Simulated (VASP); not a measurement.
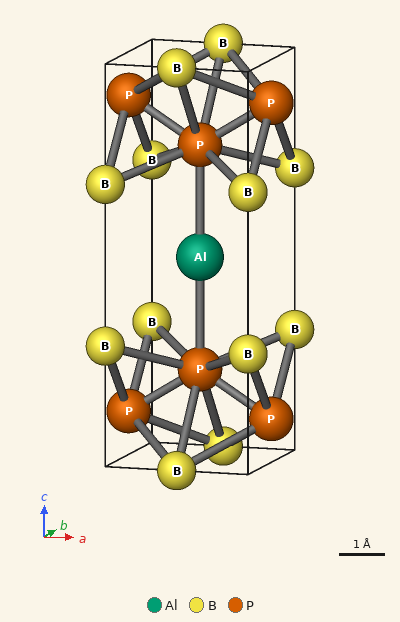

The starting structure (ball-and-stick view of the cell of the calculation, seen slightly off an axis).

# Geometry relaxation of AlB₃P₄ (part 1 of 4)

System: AlB₃P₄ (8 atoms in the cell).
Method: Kohn-Sham DFT of a periodic cell, PBE, VASP PAW PBE potentials, recommended, no spin polarisation (VASP 6.6.1).

The structure was made by swapping elements on the sites of another compound; it need not be a known phase. The run did not end well.

## OSZICAR
```
N       E                     dE             d eps       ncg     rms          rms(c)
DAV:   1     0.113552985337E+03    0.11355E+03   -0.13882E+04   756   0.134E+03
DAV:   2    -0.223662068741E+02   -0.13592E+03   -0.12916E+03   986   0.210E+02
DAV:   3    -0.320706823892E+02   -0.97045E+01   -0.91913E+01  1019   0.518E+01
DAV:   4    -0.323268913907E+02   -0.25621E+00   -0.25100E+00   977   0.828E+00
DAV:   5    -0.323339001507E+02   -0.70088E-02   -0.69811E-02  1023   0.128E+00    0.176E+01
RMM:   6    -0.319249840421E+02    0.40892E+00   -0.56594E-01   762   0.270E+00    0.104E+01
RMM:   7    -0.318426515424E+02    0.82332E-01   -0.54376E-01   773   0.313E+00    0.665E-01
RMM:   8    -0.318321585109E+02    0.10493E-01   -0.68936E-02   762   0.153E+00    0.242E-01
RMM:   9    -0.318309894446E+02    0.11691E-02   -0.16977E-02   773   0.667E-01    0.227E-01
RMM:  10    -0.318311159957E+02   -0.12655E-03   -0.30731E-03   801   0.260E-01    0.949E-02
RMM:  11    -0.318311491500E+02   -0.33154E-04   -0.51197E-04   588   0.121E-01
   1 F= -.31831149E+02 E0= -.31821447E+02  d E =-.318311E+02
       N       E                     dE             d eps       ncg     rms          rms(c)
DAV:   1    -0.344060984320E+02   -0.25750E+01   -0.13189E+02   806   0.648E+01    0.847E+00
RMM:   2    -0.342662891324E+02    0.13981E+00   -0.10837E+01   781   0.169E+01    0.517E+00
RMM:   3    -0.342474977485E+02    0.18791E-01   -0.21380E+00   803   0.734E+00    0.459E+00
RMM:   4    -0.342045392636E+02    0.42958E-01   -0.37783E-01   806   0.325E+00    0.310E+00
RMM:   5    -0.341785391632E+02    0.26000E-01   -0.21851E-01   775   0.226E+00    0.497E-01
RMM:   6    -0.341708668809E+02    0.76723E-02   -0.52223E-02   780   0.112E+00    0.166E-01
RMM:   7    -0.341722285524E+02   -0.13617E-02   -0.15530E-02   867   0.542E-01    0.142E-01
RMM:   8    -0.341722784197E+02   -0.49867E-04   -0.19808E-03   774   0.212E-01    0.686E-02
RMM:   9    -0.341723119973E+02   -0.33578E-04   -0.59244E-04   602   0.116E-01
   2 F= -.34172312E+02 E0= -.34143407E+02  d E =-.234116E+01
       N       E                     dE             d eps       ncg     rms          rms(c)
DAV:   1    -0.341732506970E+02   -0.97228E-03   -0.11494E-02   929   0.567E-01    0.740E-02
RMM:   2    -0.341732612779E+02   -0.10581E-04   -0.68465E-04   659   0.150E-01
   3 F= -.34173261E+02 E0= -.34144360E+02  d E =-.234211E+01
       N       E                     dE             d eps       ncg     rms          rms(c)
DAV:   1    -0.370608300948E+02   -0.28876E+01   -0.82281E+01   837   0.514E+01    0.654E+00
RMM:   2    -0.363170765374E+02    0.74375E+00   -0.58274E+00   763   0.138E+01    0.272E+00
RMM:   3    -0.362377356214E+02    0.79341E-01   -0.16204E+00   780   0.614E+00    0.122E+00
RMM:   4    -0.362273560903E+02    0.10380E-01   -0.27154E-01   788   0.271E+00    0.713E-01
RMM:   5    -0.362273896580E+02   -0.33568E-04   -0.75572E-02   794   0.130E+00    0.339E-01
RMM:   6    -0.362279583741E+02   -0.56872E-03   -0.21249E-02   808   0.614E-01    0.277E-01
RMM:   7    -0.362280565704E+02   -0.98196E-04   -0.37466E-03   790   0.279E-01    0.887E-02
RMM:   8    -0.362281440379E+02   -0.87467E-04   -0.11920E-03   719   0.151E-01    0.320E-02
RMM:   9    -0.362281317975E+02    0.12240E-04   -0.33399E-04   502   0.770E-02
   4 F= -.36228132E+02 E0= -.36205973E+02  d E =-.205487E+01
       N       E                     dE             d eps       ncg     rms          rms(c)
DAV:   1    -0.383525778332E+02   -0.21244E+01   -0.11417E+02   905   0.622E+01    0.878E+00
RMM:   2    -0.375035062412E+02    0.84907E+00   -0.87851E+00   760   0.166E+01    0.322E+00
RMM:   3    -0.373771970855E+02    0.12631E+00   -0.19365E+00   786   0.709E+00    0.174E+00
RMM:   4    -0.373532889870E+02    0.23908E-01   -0.38958E-01   795   0.303E+00    0.118E+00
RMM:   5    -0.373355118349E+02    0.17777E-01   -0.90454E-02   779   0.147E+00    0.691E-01
RMM:   6    -0.373328917880E+02    0.26200E-02   -0.28664E-02   776   0.848E-01    0.290E-01
RMM:   7    -0.373334464630E+02   -0.55467E-03   -0.77306E-03   804   0.416E-01    0.149E-01
RMM:   8    -0.373334806869E+02   -0.34224E-04   -0.19671E-03   784   0.217E-01    0.317E-02
RMM:   9    -0.373334656612E+02    0.15026E-04   -0.51828E-04   599   0.109E-01
   5 F= -.37333466E+02 E0= -.37310464E+02  d E =-.316020E+01
       N       E                     dE             d eps       ncg     rms          rms(c)
DAV:   1    -0.373950935440E+02   -0.61613E-01   -0.37592E+00   944   0.113E+01    0.145E+00
RMM:   2    -0.373642415681E+02    0.30852E-01   -0.26859E-01   760   0.298E+00    0.657E-01
RMM:   3    -0.373583840432E+02    0.58575E-02   -0.60087E-02   782   0.126E+00    0.374E-01
RMM:   4    -0.373567587189E+02    0.16253E-02   -0.12648E-02   789   0.566E-01    0.255E-01
RMM:   5    -0.373561526378E+02    0.60608E-03   -0.28423E-03   771   0.283E-01    0.891E-02
RMM:   6    -0.373561485780E+02    0.40598E-05   -0.84260E-04   713   0.148E-01
   6 F= -.37356149E+02 E0= -.37334185E+02  d E =-.318289E+01
       N       E                     dE             d eps       ncg     rms          rms(c)
DAV:   1    -0.382374983434E+02   -0.88135E+00   -0.21291E+01   826   0.259E+01    0.295E+00
RMM:   2    -0.381408391010E+02    0.96659E-01   -0.14077E+00   757   0.717E+00    0.114E+00
RMM:   3    -0.381399235496E+02    0.91555E-03   -0.28324E-01   790   0.290E+00    0.569E-01
RMM:   4    -0.381377926931E+02    0.21309E-02   -0.51829E-02   781   0.116E+00    0.388E-01
RMM:   5    -0.381351317265E+02    0.26610E-02   -0.90474E-03   772   0.538E-01    0.175E-01
RMM:   6    -0.381351695257E+02   -0.37799E-04   -0.40841E-03   780   0.297E-01    0.622E-02
RMM:   7    -0.381351789345E+02   -0.94089E-05   -0.69529E-04   636   0.138E-01
   7 F= -.38135179E+02 E0= -.38119040E+02  d E =-.779030E+00
       N       E                     dE             d eps       ncg     rms          rms(c)
DAV:   1    -0.389892953419E+02   -0.85413E+00   -0.40564E+01   821   0.356E+01    0.409E+00
RMM:   2    -0.389160514991E+02    0.73244E-01   -0.26875E+00   760   0.993E+00    0.157E+00
RMM:   3    -0.388862055766E+02    0.29846E-01   -0.50169E-01   774   0.406E+00    0.655E-01
RMM:   4    -0.388828454618E+02    0.33601E-02   -0.10022E-01   786   0.170E+00    0.373E-01
RMM:   5    -0.388809328879E+02    0.19126E-02   -0.15069E-02   767   0.704E-01    0.135E-01
RMM:   6    -0.388812157985E+02   -0.28291E-03   -0.45788E-03   798   0.334E-01    0.744E-02
RMM:   7    -0.388812375146E+02   -0.21716E-04   -0.10475E-03   726   0.157E-01    0.324E-02
RMM:   8    -0.388812362412E+02    0.12734E-05   -0.19362E-04   485   0.764E-02
   8 F= -.38881236E+02 E0= -.38873549E+02  d E =-.152509E+01
       N       E                     dE             d eps       ncg     rms          rms(c)
DAV:   1    -0.388795154192E+02    0.17221E-02   -0.46600E+00   866   0.121E+01    0.131E+00
RMM:   2    -0.388715788322E+02    0.79366E-02   -0.31294E-01   760   0.338E+00    0.604E-01
RMM:   3    -0.388689860372E+02    0.25928E-02   -0.65229E-02   767   0.142E+00    0.366E-01
RMM:   4    -0.388657308664E+02    0.32552E-02   -0.17861E-02   776   0.643E-01    0.230E-01
RMM:   5    -0.388651947717E+02    0.53609E-03   -0.35993E-03   765   0.311E-01    0.824E-02
RMM:   6    -0.388652138291E+02   -0.19057E-04   -0.98846E-04   688   0.151E-01
   9 F= -.38865214E+02 E0= -.38850719E+02  d E =-.150907E+01
       N       E                     dE             d eps       ncg     rms          rms(c)
DAV:   1    -0.389144235167E+02   -0.49229E-01   -0.10186E+00   861   0.549E+00    0.599E-01
RMM:   2    -0.389140795480E+02    0.34397E-03   -0.82882E-02   759   0.157E+00    0.286E-01
RMM:   3    -0.389144581843E+02   -0.37864E-03   -0.27955E-02   771   0.646E-01    0.169E-01
RMM:   4    -0.389143793838E+02    0.78800E-04   -0.33944E-03   782   0.278E-01    0.123E-01
RMM:   5    -0.389142512001E+02    0.12818E-03   -0.55503E-04   597   0.127E-01    0.412E-02
RMM:   6    -0.389142486810E+02    0.25191E-05   -0.12533E-04   445   0.601E-02
  10 F= -.38914249E+02 E0= -.38904234E+02  d E =-.155810E+01
       N       E                     dE             d eps       ncg     rms          rms(c)
DAV:   1    -0.391407403450E+02   -0.22649E+00   -0.42564E+00   796   0.111E+01    0.138E+00
RMM:   2    -0.391578594248E+02   -0.17119E-01   -0.31375E-01   763   0.313E+00    0.750E-01
RMM:   3    -0.391316521001E+02    0.26207E-01   -0.51954E-02   765   0.126E+00    0.485E-01
RMM:   4    -0.391263709508E+02    0.52811E-02   -0.10592E-02   763   0.583E-01    0.258E-01
RMM:   5    -0.391253790801E+02    0.99187E-03   -0.54607E-03   760   0.363E-01    0.755E-02
RMM:   6    -0.391254086030E+02   -0.29523E-04   -0.10472E-03   728   0.165E-01    0.523E-02
RMM:   7    -0.391254172024E+02   -0.85994E-05   -0.17248E-04   469   0.692E-02
  11 F= -.39125417E+02 E0= -.39109478E+02  d E =-.211169E+00
       N       E                     dE             d eps       ncg     rms          rms(c)
DAV:   1    -0.392581418018E+02   -0.13273E+00   -0.25745E+01   841   0.262E+01    0.440E+00
RMM:   2    -0.392845889262E+02   -0.26447E-01   -0.14520E+00   758   0.730E+00    0.118E+00
RMM:   3    -0.392763849997E+02    0.82039E-02   -0.24278E-01   785   0.289E+00    0.862E-01
RMM:   4    -0.392703763602E+02    0.60086E-02   -0.48333E-02   771   0.126E+00    0.325E-01
RMM:   5    -0.392704895590E+02   -0.11320E-03   -0.10452E-02   794   0.537E-01    0.165E-01
RMM:   6    -0.392706203364E+02   -0.13078E-03   -0.19488E-03   765   0.232E-01    0.756E-02
RMM:   7    -0.392706724157E+02   -0.52079E-04   -0.48551E-04   568   0.105E-01
  12 F= -.39270672E+02 E0= -.39254277E+02  d E =-.356424E+00
       N       E                     dE             d eps       ncg     rms          rms(c)
DAV:   1    -0.393117483648E+02   -0.41128E-01   -0.26464E+00   806   0.817E+00    0.103E+00
RMM:   2    -0.393107631886E+02    0.98518E-03   -0.15412E-01   766   0.227E+00    0.427E-01
RMM:   3    -0.393056954585E+02    0.50677E-02   -0.22879E-02   761   0.879E-01    0.282E-01
RMM:   4    -0.393045900408E+02    0.11054E-02   -0.54134E-03   776   0.400E-01    0.152E-01
RMM:   5    -0.393044169386E+02    0.17310E-03   -0.13796E-03   758   0.199E-01    0.619E-02
RMM:   6    -0.393044389287E+02   -0.21990E-04   -0.26757E-04   505   0.899E-02
  13 F= -.39304439E+02 E0= -.39289521E+02  d E =-.390190E+00
       N       E                     dE             d eps       ncg     rms          rms(c)
DAV:   1    -0.394755972402E+02   -0.17118E+00   -0.76620E-01   870   0.520E+00    0.981E-01
RMM:   2    -0.394607229991E+02    0.14874E-01   -0.68236E-02   762   0.124E+00    0.539E-01
RMM:   3    -0.394542192698E+02    0.65037E-02   -0.13430E-02   760   0.575E-01    0.385E-01
RMM:   4    -0.394516608255E+02    0.25584E-02   -0.85062E-03   766   0.431E-01    0.113E-01
RMM:   5    -0.394515422486E+02    0.11858E-03   -0.10042E-03   744   0.187E-01    0.644E-02
RMM:   6    -0.394515053264E+02    0.36922E-04   -0.21723E-04   474   0.830E-02
  14 F= -.39451505E+02 E0= -.39435099E+02  d E =-.147066E+00
       N       E                     dE             d eps       ncg     rms          rms(c)
DAV:   1    -0.396545046951E+02   -0.20296E+00   -0.33060E+00   842   0.106E+01    0.188E+00
RMM:   2    -0.395830549456E+02    0.71450E-01   -0.18569E-01   759   0.242E+00    0.101E+00
RMM:   3    -0.395658211284E+02    0.17234E-01   -0.84120E-02   768   0.135E+00    0.392E-01
RMM:   4    -0.395649544124E+02    0.86672E-03   -0.15786E-02   779   0.632E-01    0.222E-01
RMM:   5    -0.395642102973E+02    0.74412E-03   -0.24834E-03   763   0.277E-01    0.919E-02
RMM:   6    -0.395640776263E+02    0.13267E-03   -0.74618E-04   625   0.124E-01    0.398E-02
RMM:   7    -0.395640683480E+02    0.92783E-05   -0.14883E-04   461   0.603E-02
  15 F= -.39564068E+02 E0= -.39550925E+02  d E =-.259629E+00
       N       E                     dE             d eps       ncg     rms          rms(c)
DAV:   1    -0.395656896158E+02   -0.16120E-02   -0.24847E-02   920   0.919E-01    0.174E-01
RMM:   2    -0.395651715659E+02    0.51805E-03   -0.14396E-03   748   0.212E-01    0.908E-02
RMM:   3    -0.395650529966E+02    0.11857E-03   -0.57989E-04   674   0.115E-01    0.383E-02
RMM:   4    -0.395650411164E+02    0.11880E-04   -0.13627E-04   432   0.579E-02
  16 F= -.39565041E+02 E0= -.39551726E+02  d E =-.260602E+00
       N       E                     dE             d eps       ncg     rms          rms(c)
DAV:   1    -0.396059973902E+02   -0.40944E-01   -0.53987E-01   786   0.381E+00    0.598E-01
RMM:   2    -0.396063313878E+02   -0.33400E-03   -0.34318E-02   760   0.102E+00    0.189E-01
RMM:   3    -0.396065167588E+02   -0.18537E-03   -0.82827E-03   787   0.454E-01    0.743E-02
RMM:   4    -0.396064557030E+02    0.61056E-04   -0.91911E-04   672   0.182E-01
  17 F= -.39606456E+02 E0= -.39593962E+02  d E =-.414146E-01
       N       E                     dE             d eps       ncg     rms          rms(c)
DAV:   1    -0.396186918785E+02   -0.12175E-01   -0.27786E-01   826   0.273E+00    0.439E-01
RMM:   2    -0.396183785175E+02    0.31336E-03   -0.18500E-02   761   0.733E-01    0.145E-01
RMM:   3    -0.396185013338E+02   -0.12282E-03   -0.53474E-03   783   0.343E-01    0.607E-02
RMM:   4    -0.396184664138E+02    0.34920E-04   -0.51947E-04   595   0.138E-01
  18 F= -.39618466E+02 E0= -.39606118E+02  d E =-.534253E-01
       N       E                     dE             d eps       ncg     rms          rms(c)
DAV:   1    -0.396189796288E+02   -0.47830E-03   -0.14121E-02   915   0.612E-01    0.960E-02
RMM:   2    -0.396189582814E+02    0.21347E-04   -0.96246E-04   649   0.160E-01
  19 F= -.39618958E+02 E0= -.39606578E+02  d E =-.539172E-01
       N       E                     dE             d eps       ncg     rms          rms(c)
DAV:   1    -0.396459530634E+02   -0.26973E-01   -0.46369E-01   791   0.363E+00    0.385E-01
RMM:   2    -0.396438126414E+02    0.21404E-02   -0.25677E-02   758   0.981E-01    0.171E-01
RMM:   3    -0.396432217654E+02    0.59088E-03   -0.46491E-03   765   0.396E-01    0.112E-01
RMM:   4    -0.396431236040E+02    0.98161E-04   -0.11934E-03   764   0.181E-01    0.684E-02
RMM:   5    -0.396431012785E+02    0.22325E-04   -0.18883E-04   457   0.811E-02
  20 F= -.39643101E+02 E0= -.39630755E+02  d E =-.241430E-01
       N       E                     dE             d eps       ncg     rms          rms(c)
DAV:   1    -0.396649591464E+02   -0.21836E-01   -0.73266E-01   786   0.461E+00    0.486E-01
RMM:   2    -0.396615894447E+02    0.33697E-02   -0.39326E-02   758   0.122E+00    0.217E-01
RMM:   3    -0.396605629148E+02    0.10265E-02   -0.79700E-03   766   0.510E-01    0.131E-01
RMM:   4    -0.396604578815E+02    0.10503E-03   -0.18092E-03   770   0.228E-01    0.757E-02
RMM:   5    -0.396604420132E+02    0.15868E-04   -0.28102E-04   491   0.980E-02
  21 F= -.39660442E+02 E0= -.39649111E+02  d E =-.414837E-01
       N       E                     dE             d eps       ncg     rms          rms(c)
DAV:   1    -0.396653166411E+02   -0.48588E-02   -0.29234E+00   776   0.924E+00    0.997E-01
RMM:   2    -0.396526888961E+02    0.12628E-01   -0.15089E-01   757   0.242E+00    0.438E-01
RMM:   3    -0.396480444803E+02    0.46444E-02   -0.35948E-02   767   0.106E+00    0.227E-01
RMM:   4    -0.396478948876E+02    0.14959E-03   -0.68173E-03   780   0.458E-01    0.128E-01
RMM:   5    -0.396478656838E+02    0.29204E-04   -0.10220E-03   743   0.188E-01    0.365E-02
RMM:   6    -0.396478784826E+02   -0.12799E-04   -0.25416E-04   485   0.843E-02
  22 F= -.39647878E+02 E0= -.39639749E+02  d E =-.289202E-01
       N       E                     dE             d eps       ncg     rms          rms(c)
DAV:   1    -0.396727710525E+02   -0.24905E-01   -0.13920E+00   766   0.631E+00    0.681E-01
RMM:   2    -0.396658696928E+02    0.69014E-02   -0.72578E-02   758   0.167E+00    0.309E-01
RMM:   3    -0.396638401746E+02    0.20295E-02   -0.14632E-02   766   0.691E-01    0.215E-01
RMM:   4    -0.396635614685E+02    0.27871E-03   -0.32026E-03   777   0.307E-01    0.128E-01
RMM:   5    -0.396634884230E+02    0.73045E-04   -0.55797E-04   644   0.138E-01
  23 F= -.39663488E+02 E0= -.39653118E+02  d E =-.445301E-01
       N       E                     dE             d eps       ncg     rms          rms(c)
DAV:   1    -0.396956141743E+02   -0.32053E-01   -0.74848E-01   756   0.476E+00    0.575E-01
RMM:   2    -0.396834800673E+02    0.12134E-01   -0.35130E-02   757   0.102E+00    0.307E-01
RMM:   3    -0.396802075585E+02    0.32725E-02   -0.14172E-02   769   0.553E-01    0.115E-01
RMM:   4    -0.396800050302E+02    0.20253E-03   -0.19955E-03   763   0.255E-01    0.597E-02
RMM:   5    -0.396799951730E+02    0.98571E-05   -0.31022E-04   507   0.971E-02
  24 F= -.39679995E+02 E0= -.39671785E+02  d E =-.165068E-01
```

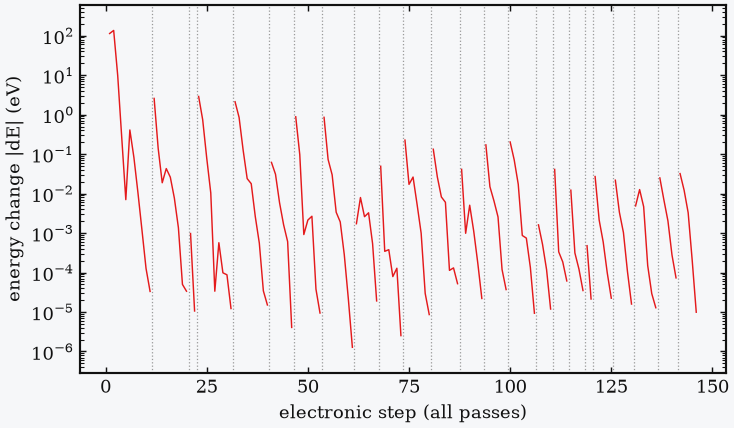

Convergence of the self-consistent field: energy change |dE| against the electronic step. Each stretch between dotted lines is the SCF of one geometry step of a relaxation. The 24 ionic steps take 2 to 11 electronic steps each. The density is held fixed in the first few steps, and dE rises again when its update begins.

Timing: the PBE cell relaxation behind this (8 atoms in its input) lasted 82 s of wall time on 4 MPI ranks of Intel Xeon Platinum 8488C (Sapphire Rapids). The command was `mpirun -np 4 vasp_std > vasp.out`. The host was shared, so the time is rough.
